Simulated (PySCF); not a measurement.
**C3H8Br2GeO: geometry relaxation (part 1 of 2)**

C3H8Br2GeO, SMILES CC(C)=O.[Br][GeH2][Br], computed with PBE0-D3(BJ)/ma-def2-SVP geometry optimisation, gas phase (PySCF 2.14.0).

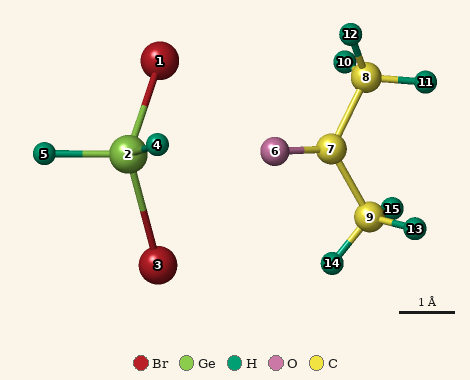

Figure 1. The structure as given in the input (ball-and-stick view, seen at a tilt; atoms are numbered from 1 in the order of the input). Sticks mark near contacts.

## Input
```
{"job": {"xc": "PBE0", "basis": "ma-def2-SVP", "d3": "d3bj", "grid": 1, "kind": "geom"}, "charge": 0, "multiplicity": 1}
Br    -1.669120     1.269557    -0.263796
Ge    -0.052368    -0.350639    -0.270656
Br     1.938479     0.516086    -0.988238
H      0.054947    -1.093048     1.028687
H     -0.477666    -1.271200    -1.415459
O      0.635567     1.116154     1.861940
C      0.805822     2.258341     2.236818
C     -0.308742     3.067369     2.824596
C      2.131941     2.945387     2.123339
H     -0.778138     3.616369     2.006953
H      0.055762     3.780544     3.557442
H     -1.067252     2.420662     3.258483
H      2.625454     2.907055     3.094070
H      2.762498     2.442126     1.394210
H      2.000545     3.989127     1.852284
```

The first line tells a small driver script what to run in PySCF; the rest is the geometry in Å.

Run as:
```bash
OMP_NUM_THREADS=1 python <driver script> task.json out
```

## What the program printed
```
step   0  E = -7417.66572034  max force = 0.009437
step   1  E = -7417.67042978  max force = 0.002218
step   2  E = -7417.67056312  max force = 0.004630
step   3  E = -7417.67063102  max force = 0.000900
step   4  E = -7417.67069653  max force = 0.001432
step   5  E = -7417.67079086  max force = 0.001146
step   6  E = -7417.67088733  max force = 0.000516
step   7  E = -7417.67095292  max force = 0.000557
step   8  E = -7417.67100428  max force = 0.000543
step   9  E = -7417.67108053  max force = 0.000276
step  10  E = -7417.67116970  max force = 0.000352
step  11  E = -7417.67126227  max force = 0.000433
step  12  E = -7417.67137769  max force = 0.000341
step  13  E = -7417.67151280  max force = 0.000260
step  14  E = -7417.67165061  max force = 0.000565
step  15  E = -7417.67164597  max force = 0.000285
step  16  E = -7417.67164380  max force = 0.000369
step  17  E = -7417.67164392  max force = 0.000292
step  18  E = -7417.67164786  max force = 0.000212
step  19  E = -7417.67164899  max force = 0.000099
optimisation converged
```

## Trajectory as extended XYZ (Å, eV, eV/Å), 20 frames, from step=0 to step=19
```
15
Properties=species:S:1:pos:R:3:forces:R:3 step=0 energy=-201844.96528
Br   -1.6691    1.2696   -0.2638   -0.2928   0.2342  -0.0422
Ge   -0.0524   -0.3506   -0.2707   -0.1637  -0.3842  -0.4405
Br    1.9385    0.5161   -0.9882    0.3749   0.1025  -0.1717
H     0.0549   -1.0931    1.0287    0.0395  -0.1582   0.3885
H    -0.4777   -1.2712   -1.4155   -0.0528  -0.0741  -0.1622
O     0.6356    1.1161    1.8619    0.1342   0.2393   0.4112
C     0.8058    2.2583    2.2368    0.0038  -0.0497   0.0291
C    -0.3087    3.0674    2.8246    0.0643  -0.3620  -0.0422
C     2.1319    2.9454    2.1233   -0.1763  -0.3151  -0.2334
H    -0.7781    3.6164    2.0069   -0.1550   0.2872  -0.3034
H     0.0558    3.7805    3.5574    0.1091   0.3619   0.2997
H    -1.0673    2.4207    3.2585   -0.2498  -0.2291   0.1451
H     2.6254    2.9071    3.0941    0.1779   0.0459   0.4223
H     2.7625    2.4421    1.3942    0.1921  -0.1839  -0.2288
H     2.0006    3.9891    1.8523   -0.0055   0.4853  -0.0716
15
Properties=species:S:1:pos:R:3:forces:R:3 step=1 energy=-201845.09343
Br   -1.6022    1.1618   -0.3474    0.0449  -0.0577   0.0220
Ge    0.0070   -0.5013   -0.3079   -0.0018  -0.0630  -0.0713
Br    2.0486    0.3694   -0.9688   -0.0500  -0.0476   0.0095
H     0.1114   -1.1401    1.0775   -0.0147   0.0772  -0.0981
H    -0.4021   -1.4525   -1.4428    0.0137  -0.0014   0.0329
O     0.6656    1.1382    2.0879    0.0357   0.0154   0.1140
C     0.7757    2.3241    2.3122   -0.0220   0.0711   0.0016
C    -0.3760    3.1358    2.8389   -0.0194   0.0090   0.0122
C     2.0712    3.0523    2.0791    0.0312   0.0199   0.0712
H    -0.8147    3.6921    1.9924    0.0115   0.0051   0.0111
H    -0.0456    3.8782    3.5820   -0.0143  -0.0126  -0.0193
H    -1.1493    2.4816    3.2600   -0.0018   0.0009  -0.0053
H     2.6133    3.0776    3.0416    0.0001   0.0222  -0.0532
H     2.6875    2.5177    1.3462   -0.0028  -0.0180  -0.0118
H     1.9119    4.0958    1.7691   -0.0104  -0.0205  -0.0155
15
Properties=species:S:1:pos:R:3:forces:R:3 step=2 energy=-201845.09706
Br   -1.4796    0.8132   -0.1483   -0.0110   0.0363   0.0357
Ge    0.1492   -0.8150   -0.0041    0.0358   0.0709  -0.0180
Br    2.1777    0.0467   -0.6927   -0.0034  -0.0164  -0.0183
H     0.2654   -1.2772    1.4417    0.0046  -0.0030   0.0483
H    -0.2317   -1.8725   -1.0410   -0.0137  -0.0663  -0.0106
O     0.8154    1.2717    2.4926   -0.0135   0.1298  -0.0591
C     0.7611    2.4729    2.3337   -0.0616   0.0433  -0.0247
C    -0.4800    3.2677    2.6451   -0.0510  -0.0181  -0.0261
C     1.9590    3.2538    1.8517    0.1548  -0.0246   0.2381
H    -0.8259    3.7836    1.7321    0.0195  -0.0558   0.0443
H    -0.2527    4.0577    3.3837   -0.0126  -0.0909  -0.0461
H    -1.2764    2.6090    3.0179    0.0470   0.0631   0.0094
H     2.6151    3.3842    2.7340   -0.0058   0.0124  -0.1411
H     2.5203    2.6708    1.1074   -0.0463   0.0338   0.0061
H     1.7145    4.2573    1.4717   -0.0427  -0.1145  -0.0380
15
Properties=species:S:1:pos:R:3:forces:R:3 step=3 energy=-201845.09891
Br   -1.5073    0.7738   -0.0390    0.0139  -0.0098  -0.0035
Ge    0.1071   -0.8736    0.0891   -0.0138   0.0074   0.0355
Br    2.1228   -0.0654   -0.6912   -0.0236   0.0075   0.0074
H     0.2588   -1.2816    1.5516    0.0226   0.0099  -0.0082
H    -0.3236   -1.9755   -0.8870    0.0055   0.0154   0.0214
O     0.8673    1.3243    2.5281   -0.0316  -0.0089  -0.0273
C     0.7921    2.5157    2.3199    0.0261  -0.0130  -0.0102
C    -0.4621    3.2969    2.6045    0.0032   0.0159  -0.0061
C     1.9795    3.2834    1.7910   -0.0004   0.0187   0.0302
H    -0.8119    3.7866    1.6808   -0.0010  -0.0195   0.0102
H    -0.2473    4.1017    3.3283   -0.0039  -0.0249  -0.0258
H    -1.2484    2.6378    2.9936    0.0227   0.0195   0.0028
H     2.6630    3.4651    2.6373    0.0111   0.0083  -0.0147
H     2.5209    2.6716    1.0552   -0.0313   0.0198   0.0107
H     1.7073    4.2583    1.3616    0.0004  -0.0463  -0.0226
15
Properties=species:S:1:pos:R:3:forces:R:3 step=4 energy=-201845.10069
Br   -1.5546    0.7366    0.0475    0.0187  -0.0279   0.0106
Ge    0.0705   -0.9009    0.1721   -0.0095  -0.0008   0.0258
Br    2.0522   -0.0940   -0.6910   -0.0080   0.0380   0.0036
H     0.2771   -1.2807    1.6357    0.0081   0.0256  -0.0079
H    -0.3805   -2.0287   -0.7643    0.0008   0.0137   0.0162
O     0.8903    1.3562    2.5332    0.0043  -0.0726  -0.0129
C     0.8208    2.5412    2.2913    0.0109  -0.0422   0.0137
C    -0.4272    3.3320    2.5698    0.0132   0.0163   0.0035
C     2.0022    3.2842    1.7184   -0.0593   0.0080  -0.0736
H    -0.7934    3.7900    1.6377   -0.0112   0.0054  -0.0180
H    -0.2014    4.1563    3.2650    0.0084   0.0330  -0.0025
H    -1.2049    2.6868    2.9944   -0.0073  -0.0124   0.0054
H     2.7066    3.5043    2.5354    0.0152   0.0116   0.0386
H     2.5230    2.6438    0.9936    0.0038  -0.0177   0.0067
H     1.7156    4.2336    1.2466    0.0122   0.0221  -0.0091
15
Properties=species:S:1:pos:R:3:forces:R:3 step=5 energy=-201845.10326
Br   -1.5650    0.7313    0.0681    0.0016  -0.0184   0.0164
Ge    0.0727   -0.8922    0.1874    0.0038   0.0018   0.0008
Br    2.0353   -0.0581   -0.6951   -0.0135   0.0291  -0.0047
H     0.2954   -1.2730    1.6475    0.0089   0.0261   0.0057
H    -0.3754   -2.0226   -0.7468    0.0042   0.0061   0.0134
O     0.8877    1.3455    2.5253    0.0093  -0.0585  -0.0103
C     0.8209    2.5304    2.2813    0.0020  -0.0304   0.0193
C    -0.4230    3.3263    2.5625    0.0060   0.0035   0.0056
C     2.0000    3.2701    1.7012   -0.0336  -0.0032  -0.0589
H    -0.7949    3.7769    1.6292   -0.0098   0.0060  -0.0198
H    -0.1903    4.1556    3.2489    0.0106   0.0415   0.0046
H    -1.1990    2.6867    2.9977   -0.0163  -0.0183   0.0106
H     2.7078    3.4961    2.5145    0.0019   0.0074   0.0284
H     2.5175    2.6252    0.9791    0.0207  -0.0288  -0.0033
H     1.7122    4.2155    1.2231    0.0040   0.0362  -0.0078
15
Properties=species:S:1:pos:R:3:forces:R:3 step=6 energy=-201845.10588
Br   -1.5779    0.7232    0.0922   -0.0265   0.0026   0.0102
Ge    0.0781   -0.8795    0.2003    0.0102   0.0051  -0.0052
Br    2.0131   -0.0082   -0.7070   -0.0177   0.0155  -0.0184
H     0.3178   -1.2544    1.6582    0.0196   0.0158   0.0145
H    -0.3650   -2.0152   -0.7289    0.0089  -0.0054   0.0062
O     0.8865    1.3248    2.5139   -0.0037   0.0039  -0.0108
C     0.8191    2.5102    2.2704    0.0012   0.0065   0.0062
C    -0.4199    3.3127    2.5573   -0.0071  -0.0150   0.0145
C     1.9944    3.2513    1.6840    0.0197  -0.0136   0.0005
H    -0.7963    3.7595    1.6232   -0.0025  -0.0095  -0.0037
H    -0.1783    4.1472    3.2356    0.0064   0.0118  -0.0046
H    -1.1964    2.6791    3.0016   -0.0068  -0.0054   0.0102
H     2.7019    3.4791    2.4990   -0.0169  -0.0015  -0.0113
H     2.5128    2.6045    0.9641    0.0226  -0.0191  -0.0052
H     1.7074    4.1975    1.2059   -0.0074   0.0085  -0.0030
15
Properties=species:S:1:pos:R:3:forces:R:3 step=7 energy=-201845.10767
Br   -1.5998    0.7133    0.1180   -0.0287   0.0033   0.0086
Ge    0.0790   -0.8662    0.2122    0.0095   0.0056  -0.0174
Br    1.9807    0.0411   -0.7294   -0.0210   0.0051  -0.0238
H     0.3469   -1.2351    1.6662    0.0180   0.0142   0.0162
H    -0.3571   -2.0105   -0.7097    0.0063  -0.0075   0.0058
O     0.8871    1.3094    2.5050    0.0019   0.0099  -0.0084
C     0.8215    2.4951    2.2616   -0.0048   0.0109   0.0144
C    -0.4139    3.3007    2.5553   -0.0004  -0.0125   0.0121
C     1.9953    3.2332    1.6689    0.0230  -0.0138   0.0083
H    -0.7980    3.7407    1.6210   -0.0035  -0.0091  -0.0028
H    -0.1652    4.1401    3.2248    0.0050   0.0095  -0.0034
H    -1.1875    2.6712    3.0105   -0.0027  -0.0057   0.0099
H     2.7034    3.4655    2.4822   -0.0164  -0.0006  -0.0107
H     2.5130    2.5827    0.9521    0.0211  -0.0156  -0.0047
H     1.7072    4.1772    1.1871   -0.0075   0.0063  -0.0041
15
Properties=species:S:1:pos:R:3:forces:R:3 step=8 energy=-201845.10907
Br   -1.6262    0.7031    0.1435   -0.0279   0.0033   0.0034
Ge    0.0748   -0.8539    0.2199   -0.0005   0.0045  -0.0154
Br    1.9376    0.0851   -0.7648   -0.0061  -0.0025  -0.0195
H     0.3757   -1.2087    1.6709    0.0153   0.0100   0.0087
H    -0.3563   -2.0104   -0.6888   -0.0006  -0.0086   0.0051
O     0.8962    1.2951    2.5012   -0.0004   0.0151  -0.0046
C     0.8299    2.4808    2.2571   -0.0021   0.0155   0.0056
C    -0.4034    3.2875    2.5570    0.0033  -0.0068   0.0111
C     2.0014    3.2169    1.6572    0.0205  -0.0101   0.0181
H    -0.7962    3.7200    1.6225   -0.0017  -0.0129   0.0021
H    -0.1490    4.1329    3.2172    0.0008  -0.0008  -0.0064
H    -1.1727    2.6606    3.0236    0.0061   0.0010   0.0066
H     2.7084    3.4552    2.4698   -0.0104   0.0029  -0.0111
H     2.5210    2.5627    0.9446    0.0094  -0.0038   0.0017
H     1.7116    4.1586    1.1712   -0.0057  -0.0069  -0.0054
15
Properties=species:S:1:pos:R:3:forces:R:3 step=9 energy=-201845.11114
Br   -1.6633    0.6911    0.1752   -0.0142   0.0048  -0.0043
Ge    0.0594   -0.8441    0.2277   -0.0034  -0.0004  -0.0094
Br    1.8849    0.1141   -0.8067    0.0046  -0.0052  -0.0069
H     0.4026   -1.1790    1.6740    0.0047   0.0048   0.0053
H    -0.3744   -2.0164   -0.6593   -0.0047  -0.0049   0.0006
O     0.9139    1.2874    2.4975    0.0042   0.0009   0.0003
C     0.8487    2.4728    2.2524   -0.0014   0.0087   0.0064
C    -0.3812    3.2808    2.5612    0.0058   0.0000   0.0091
C     2.0168    3.2043    1.6410    0.0040  -0.0068  -0.0015
H    -0.7910    3.6962    1.6264   -0.0024  -0.0090  -0.0002
H    -0.1195    4.1372    3.2038    0.0004   0.0057  -0.0046
H    -1.1406    2.6583    3.0494    0.0027  -0.0009   0.0048
H     2.7224    3.4608    2.4487   -0.0066   0.0069  -0.0002
H     2.5389    2.5417    0.9383    0.0090  -0.0038   0.0052
H     1.7205    4.1358    1.1396   -0.0028  -0.0008  -0.0047
15
Properties=species:S:1:pos:R:3:forces:R:3 step=10 energy=-201845.11357
Br   -1.6836    0.7029    0.1817   -0.0020  -0.0017  -0.0036
Ge    0.0400   -0.8330    0.2260   -0.0040  -0.0012  -0.0030
Br    1.8536    0.1191   -0.8349    0.0084   0.0003  -0.0028
H     0.4039   -1.1529    1.6705   -0.0045  -0.0014   0.0021
H    -0.4047   -2.0139   -0.6444   -0.0036   0.0004  -0.0028
O     0.9292    1.2801    2.4936    0.0084  -0.0040   0.0069
C     0.8669    2.4664    2.2518   -0.0009  -0.0014  -0.0011
C    -0.3570    3.2774    2.5758    0.0079   0.0099   0.0087
C     2.0300    3.1935    1.6264   -0.0104  -0.0068  -0.0181
H    -0.7917    3.6682    1.6414   -0.0020  -0.0073   0.0020
H    -0.0846    4.1496    3.1917   -0.0010   0.0056  -0.0056
H    -1.1015    2.6624    3.0952    0.0011  -0.0009   0.0014
H     2.7275    3.4830    2.4297   -0.0038   0.0106   0.0064
H     2.5630    2.5190    0.9434    0.0068  -0.0021   0.0113
H     1.7233    4.1071    1.0985   -0.0002   0.0002  -0.0019
```

Time and hardware: the PBE0-D3(BJ)/ma-def2-SVP geometry optimisation behind this (15 atoms in its input) needed 13 min of wall time on one thread of Intel Xeon Platinum 8259CL, with a peak memory of 1.3 GiB. The host was shared with other jobs, which can slow a run.
